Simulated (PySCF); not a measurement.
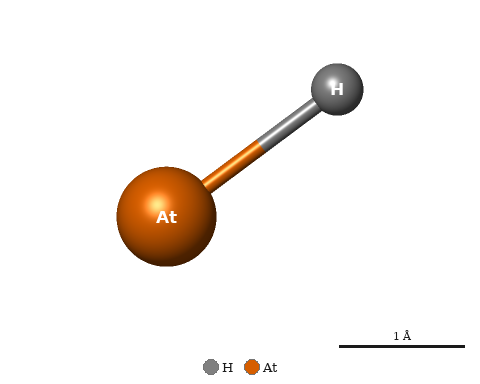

A diatomic species, drawn at its SCS-MP2/cc-pVTZ(-PP) (UHF) bond length. State: charge +1, doublet. Singly occupied orbitals: π↑. Program: PySCF 2.14.0; H cc-pVTZ, At cc-pVTZ-PP with ECP60; scalar-relativistic core potentials.

Give the equilibrium distance, the harmonic wavenumber and the dissociation energy to ground-configuration atoms with CCSD(T)/cc-pVTZ(-PP) (UHF); MP2/cc-pVTZ(-PP) (UHF); PBE/cc-pVTZ(-PP) (UKS); PBE0/cc-pVTZ(-PP) (UKS); SCS-MP2/cc-pVTZ(-PP) (UHF); r2SCAN/cc-pVTZ(-PP) (UKS).

The species is HAt(+).

```tsv
level	r_e (Å)	ω_e (cm⁻¹)	D_e (eV)
CCSD(T)/cc-pVTZ(-PP) (UHF)	1.716	2103	2.97
MP2/cc-pVTZ(-PP) (UHF)	1.704	2180	2.84
PBE/cc-pVTZ(-PP) (UKS)	1.740	2021	3.10
PBE0/cc-pVTZ(-PP) (UKS)	1.722	2104	2.99
SCS-MP2/cc-pVTZ(-PP) (UHF)	1.707	2170	2.89
r2SCAN/cc-pVTZ(-PP) (UKS)	1.726	2080	3.01
```
